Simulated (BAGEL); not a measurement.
# HF/STO-3G (density fitting with qzvpp-jkfit) run of BH (SMILES [BH])

Aim: the vertical electron affinity of BH at HF/STO-3G (density fitting with qzvpp-jkfit), from 2 runs. 

Program for the calculation: BAGEL 1.2.2.

3 further runs of the same task are left out: 3 set aside as unsound or not needed.

## (1) The molecule

The species is BH (2 atoms), meant as a singlet with charge 0. SMILES: `[BH]`. The bond length is the measured one.

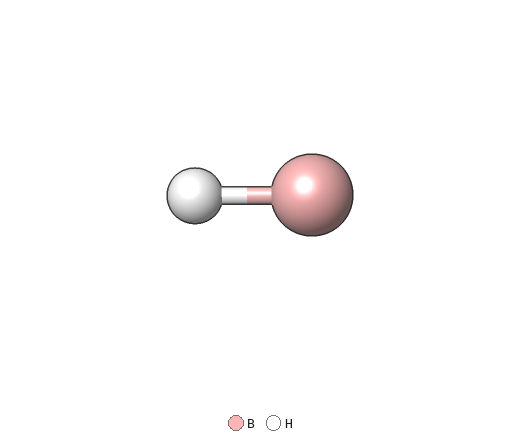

Viewed from a chosen angle; boron pink, hydrogen white.

## (2) The energy at HF/STO-3G (density fitting with qzvpp-jkfit)

Input file calc.json:

```json
{ "bagel" : [

{
  "title" : "molecule",
  "basis" : "sto-3g",
  "df_basis" : "qzvpp-jkfit",
  "angstrom" : true,
  "geometry" : [
    { "atom" : "B", "xyz" : [       0.000000,       0.000000,       0.000000 ] },
    { "atom" : "H", "xyz" : [       0.000000,       0.000000,       1.232400 ] }
  ]
},

{ "title" : "hf" },

{ "title" : "print", "file" : "orbitals.molden", "orbitals" : true }

]}
```

Run with:

```sh
$ BAGEL_NUM_THREADS=1 BAGEL calc.json > calc.out
```

The program printed:

```text
* using 1 threads per process

  ===============================================================
  ===============================================================

  *** Geometry ***

  { "atom" : "B", "xyz" : [      0.000000,      0.000000,      0.000000 ] },
  { "atom" : "H", "xyz" : [      0.000000,      0.000000,      2.328898 ] },

  Number of auxiliary basis functions:       93

  Since a DF basis is specified, we compute 2- and 3-index integrals:
    o Being stored without compression. Storage requirement is 0.000 GB

  Number of basis functions:        6
  Number of electrons      :        6

    * METHOD: MOLECULE                             0.02

  *** RHF ***

  === Nuclear Repulsion ===
     2.1469377259

      * DIIS with orbital gradients will be used.

  === RHF iteration (sto-3g) ===
      0        -24.74192816          0.01975535           0.00
      1        -24.75242093          0.00346876           0.00
      2        -24.75290188          0.00072817           0.00
      3        -24.75292080          0.00000942           0.00
      4        -24.75292080          0.00000023           0.00
      5        -24.75292080          0.00000000           0.00
    * SCF iteration converged.

    * Permanent dipole moment:
           (    0.000000,    -0.000000,    -0.376290) a.u.

    * METHOD: HF                                   0.02

    * METHOD: PRINT                                0.00

  ===============================================================
```

Wall time 0.16 s (1 thread of Arm Neoverse V1, shared host).

## (3) The doublet anion, same level

Input file calc.json:

```json
{ "bagel": [

{
  "title": "molecule",
  "basis": "sto-3g",
  "df_basis": "qzvpp-jkfit",
  "angstrom": true,
  "geometry": [
    { "atom": "B", "xyz": [       0.000000,       0.000000,       0.000000 ] },
    { "atom": "H", "xyz": [       0.000000,       0.000000,       1.232400 ] }
  ]
},

{
  "title": "uhf",
  "charge": -1,
  "nopen": 1
},

{
  "title": "print",
  "file": "orbitals.molden",
  "orbitals": true
}

]}
```

Run with:

```sh
$ BAGEL_NUM_THREADS=1 BAGEL calc.json > calc.out
```

The program printed:

```text
* using 1 threads per process

  ===============================================================
  ===============================================================

  *** Geometry ***

  { "atom" : "B", "xyz" : [      0.000000,      0.000000,      0.000000 ] },
  { "atom" : "H", "xyz" : [      0.000000,      0.000000,      2.328898 ] },

  Number of auxiliary basis functions:       93

  Since a DF basis is specified, we compute 2- and 3-index integrals:
    o Being stored without compression. Storage requirement is 0.000 GB

  Number of basis functions:        6
  Number of electrons      :        6

    * METHOD: MOLECULE                             0.02

  *** Open-shell HF ***

  === Nuclear Repulsion ===
     2.1469377259

      * DIIS with orbital gradients will be used.

  === UHF iteration (sto-3g) ===
      0        -24.49115671          0.03827985           0.00
      1        -24.49814854          0.00826683           0.00
      2        -24.49873064          0.00218105           0.00
      3        -24.49881984          0.00013155           0.00
      4        -24.49882537          0.00000967           0.00
      5        -24.49882621          0.00000513           0.00
      6        -24.49882637          0.00000111           0.00
      7        -24.49882639          0.00000053           0.00
      8        -24.49882639          0.00000015           0.00
      9        -24.49882639          0.00000000           0.00
    * SCF iteration converged.

    * S^2 (UHF) is 0.7533

    * Permanent dipole moment:
           (    0.000000,    -0.000000,    -0.395643) a.u.

    * METHOD: UHF                                  0.03

    * METHOD: PRINT                                0.00

  ===============================================================
```

Wall time 0.16 s (1 thread of Arm Neoverse V1, shared host).

## (4) Results

Level: HF/STO-3G (density fitting with qzvpp-jkfit).

| quantity | value |
| --- | --- |
| singlet BH: total energy | -24.75292 Eh |
| singlet BH: dipole moment | 0.96 D |
| singlet BH: HOMO energy | -6.71 eV |
| singlet BH: LUMO energy | 7.35 eV |
| singlet BH: HOMO–LUMO gap | 14.05 eV |
| doublet anion: total energy | -24.49883 Eh |
| doublet anion: ⟨S²⟩ | 0.753 |
| vertical electron affinity (to the doublet anion) | -6.914 eV |

What this shows: The anion lies 6.91 eV (159 kcal/mol) above the neutral: the electron isn't bound at this level, and such a value depends on the basis. Without diffuse functions anions come out too high. Hartree–Fock misses the correlation that binds many anions. In a minimal basis such a difference can be off by several eV, whatever the method.
